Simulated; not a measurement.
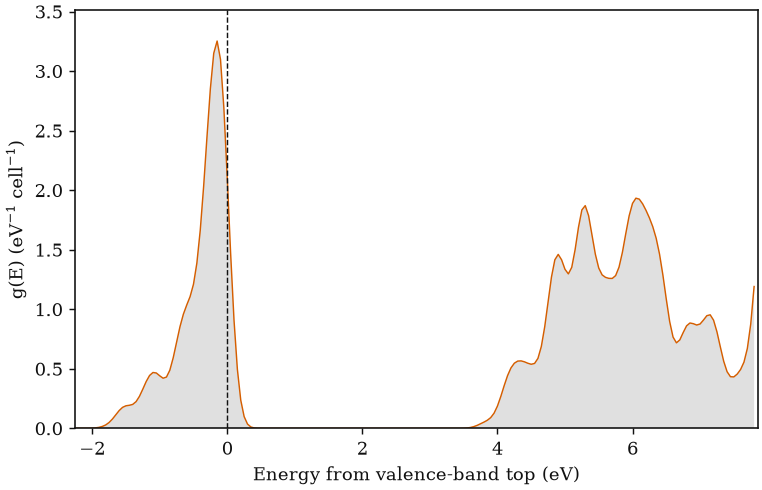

Density of states of KH, space group I4/mmm (No. 139), 2 atoms in the cell, rocksalt type, epitaxial (xy) strain +5.3%. Method: DFT, r2SCAN, plane waves, PAW, no spin polarisation, 8×8×8 k mesh, 500 eV cutoff. Energies are counted from the top of the valence band. The curve is built from the levels of the k mesh with Gaussians 0.3 eV wide, which also blur the band edges.

There is a gap; over the k points computed it is 3.85 eV (direct among those points). The upper group of valence states starts about 1.7 eV under the valence-band top, with a gap beneath it; it holds about 2 electrons a cell. Within the window shown, the tallest peak of the filled states lies 0.1 eV under the valence-band top, at about 3.3 states per eV and cell.

Run time: the r2SCAN single point behind this (2 atoms in its input) took 2.2 s on 4 threads (processor not recorded). The program was a development build.
